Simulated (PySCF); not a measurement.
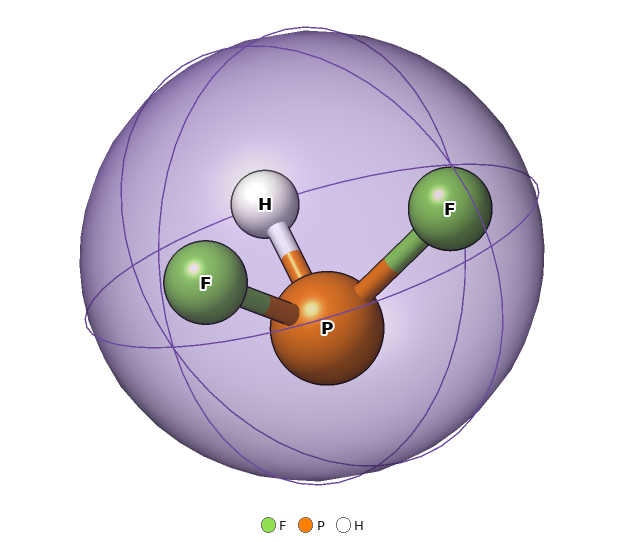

The ellipsoid shows the static dipole polarisability: its half-axes are proportional to the principal values. Geometry: a frame of a GFN2-xTB molecular-dynamics simulation, not a minimum. Computed with PBE0/def2-SVPD (PySCF 2.14.0).

**How large and how anisotropic is the polarisability?**

Principal values 26.3, 26.9, 27.5 bohr³; mean 26.9 bohr³ (3.98 Å³); anisotropy 1.1 bohr³, so the longest axis is 1.05 times the shortest.

Time and hardware: the TDDFT PBE0/def2-SVPD run behind this (4 atoms in its input) took 2.6 s of wall time on one thread of Arm Neoverse V1, with a peak memory of 0.33 GiB. The host was shared with other jobs, which can slow a run.
